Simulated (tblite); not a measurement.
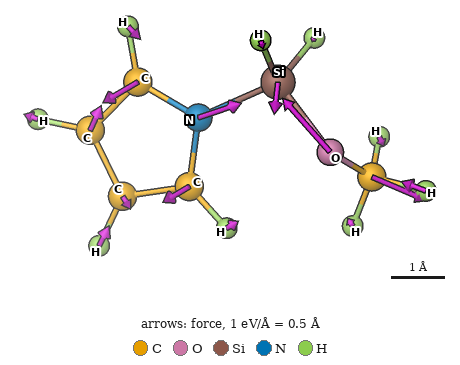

Starting geometry of C5H9NOSi with the computed forces as purple arrows. A ball-and-stick model, seen at a tilt.

Computed with tblite 0.8.0, GFN2-xTB geometry optimisation, gas phase. 

Is this structure relaxed? If not, where do the atoms go?

Answer. It isn't relaxed: the largest force vector, on the O atom, is 2.79 eV/Å. The final displacements have little in common with the starting forces (cosine between the two patterns 0.15). Over 129 geometry steps the energy falls by 12.9 kcal/mol. The largest move after the best rigid fit is that of an H atom, 0.81 Å. By element the largest moves are H 0.81 Å, O 0.38 Å, C 0.32 Å, Si 0.15 Å, N 0.06 Å. Among the contacts that change: O–Si 1.712 → 1.613 Å, C–H 1.140 → 1.091 Å, N–Si 1.798 → 1.753 Å, C–O 1.365 → 1.399 Å. Among the angles between lasting bonds that change: C–O–Si 115.2° → 131.2°, O–Si–H 111.1° → 99.2°, N–C–H 127.8° → 120.4°. Among other motions, torsion angles change about C–O by about 55°, N–Si by about 40°, O–Si by about 25°.

Cost: the GFN2-xTB geometry optimisation behind this (17 atoms in its input) needed 1.5 s (wall time) on one thread of Arm Neoverse N1, with a peak memory of 0.18 GiB. The host was shared with other jobs.
